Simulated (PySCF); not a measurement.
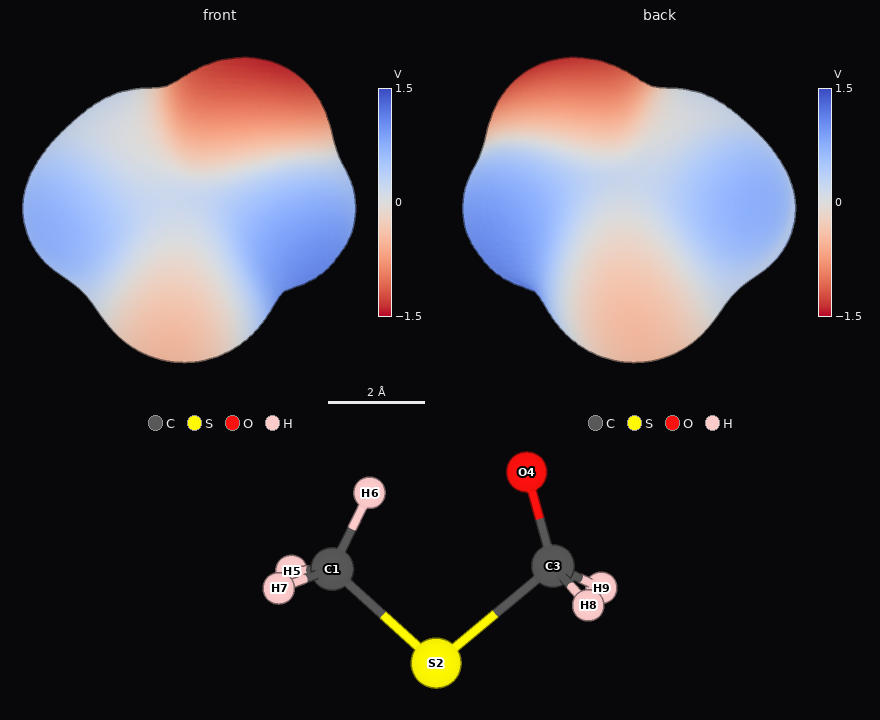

Figure. C2H5OS (SMILES CSC[O]) (doublet). The molecular electrostatic potential painted on the density surface at 0.001 e/bohr³, seen from the front and from behind; the colour scale runs from red (negative) to blue (positive). The bare structure is drawn below in the same view.

Geometry: GFN2-xTB.

Level of theory: UKS B3LYP, pcH-1 on C H O S, non-relativistic, mean-field spin-orbit, GIAO in PySCF.

```xyz
9

C     1.4015    0.1207   -0.0652
S     0.0665   -0.1147   -1.2341
C    -1.4157   -0.1186    0.0505
O    -1.0728    0.0299    1.2448
H     2.0819   -0.7230   -0.1308
H     0.9337    0.1754    0.9233
H     1.9235    1.0420   -0.3056
H    -2.0298    0.6809   -0.4147
H    -1.8753   -1.0866   -0.2389
```

> Describe the electrostatic potential map.

The most negative region (about −1.4 V) lies over O4, the most positive (about +1.1 V) over C3, H8 and H9. O4 is a likely acceptor of a hydrogen bond.

The PySCF run behind this (9 atoms in its input) took 16 s on one thread of Arm Neoverse V1, with a peak memory of 0.61 GiB. The host was shared with other jobs, which can slow a run.
